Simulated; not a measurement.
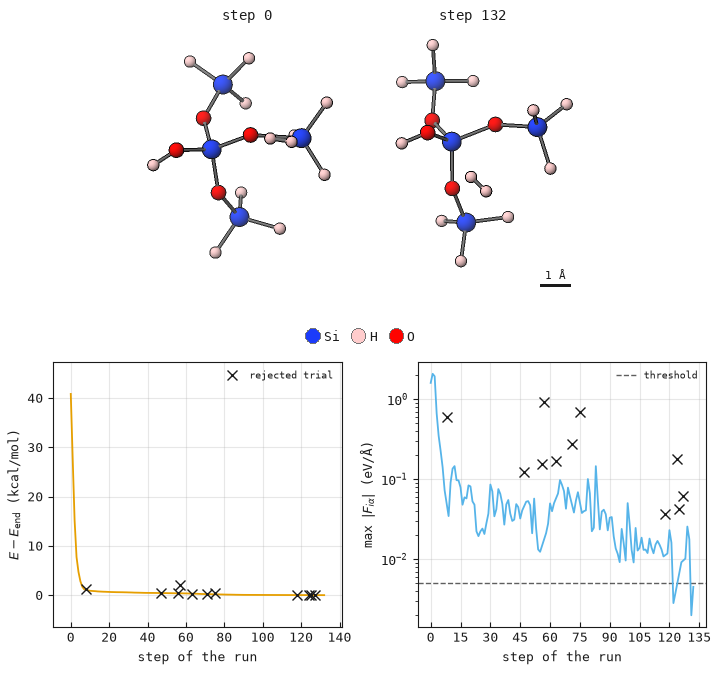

First and last geometry of a relaxation of Si$_{4}$H$_{12}$O$_{4}$ (started from a transition state, displaced along its imaginary mode), with the history of the run. A ball-and-stick model, seen from a free direction.

All numbers below come from RKS PBE0-D4/def2-TZVP.

Input file:
```yaml
crystal:
  periodic: [false, false, false]
  atoms:
    - {symbol: Si, position_ang: [0.022342, -1.319497, 1.763123]}
    - {symbol: H, position_ang: [1.778408, -1.339469, 2.423613]}
    - {symbol: H, position_ang: [1.891928, -1.056285, 1.698377]}
    - {symbol: O, position_ang: [1.168853, -0.657992, 0.578561]}
    - {symbol: Si, position_ang: [1.056281, 0.508990, -0.541940]}
    - {symbol: O, position_ang: [2.577129, 0.921682, -0.919643]}
    - {symbol: O, position_ang: [0.258522, 1.782554, 0.052834]}
    - {symbol: Si, position_ang: [-1.225727, 2.367600, 0.422225]}
    - {symbol: O, position_ang: [0.258782, -0.098604, -1.808595]}
    - {symbol: Si, position_ang: [-0.786737, -1.252154, -2.317751]}
    - {symbol: H, position_ang: [-0.342130, -0.618577, 3.018797]}
    - {symbol: H, position_ang: [-1.113898, -1.059882, 0.870652]}
    - {symbol: H, position_ang: [-0.000914, -2.822056, 1.964979]}
    - {symbol: H, position_ang: [2.737813, 1.763317, -1.348718]}
    - {symbol: H, position_ang: [-1.575111, 2.008527, 1.821024]}
    - {symbol: H, position_ang: [-1.172270, 3.841676, 0.280264]}
    - {symbol: H, position_ang: [-2.241198, 1.808510, -0.504553]}
    - {symbol: H, position_ang: [-0.677748, -1.323492, -3.794320]}
    - {symbol: H, position_ang: [-2.176193, -0.885544, -1.935886]}
    - {symbol: H, position_ang: [-0.438132, -2.569201, -1.722840]}
basis:
  gaussian: {orbitals: def2-TZVP}
hamiltonian: {xc: pbe0, dispersion: d4}
relax: {f_tol: 0.005, max_steps: 200}
```

Command:
```bash
dft run in.yaml --threads 4 --pin off --events-out ev --progress --plain --max-ram 46080MiB --backend cuda --devices 0, --max-vram 37GiB
```

> Did the run converge, and what did it change?

It converged. The energy falls by 40.8 kcal/mol in 121 accepted moves (132 points after the start). The largest force component goes from 1.6 to 0.0045 eV/Å. The line search rejected the trial steps at points 8, 47, 56, 57, 63, 71, 75, 118 and more of the run, counted from 0. The forces were under the threshold at step 122 (counted from 0), but the run went on from there. The atom that moves furthest after the best rigid fit is H19 (2.50 Å). By element the largest moves are H 2.50 Å, O 1.26 Å, Si 0.69 Å. Some distances before and after: H3–O4 1.391 → 3.481 Å, Si1–H2 1.876 → 3.625 Å, Si1–H3 1.889 → 3.504 Å, Si1–O4 1.776 → 1.638 Å. Among the angles between lasting bonds that change: O4–Si1–H12 91.6° → 107.7°, Si1–O4–Si5 133.2° → 147.8°, O4–Si1–H11 123.2° → 110.1°. Among other motions, groups turn about Si1–O4 by about 135°, O9–Si10 by about 110°, O4–Si5 by about 95°.

Run time: the PBE0-D4/def2-TZVP run behind this (20 atoms in its input) took 3.1 min on one NVIDIA H100 GPU, with 4 threads of AMD EPYC 7R13. The host and GPU were shared with other jobs. The program was a development build.
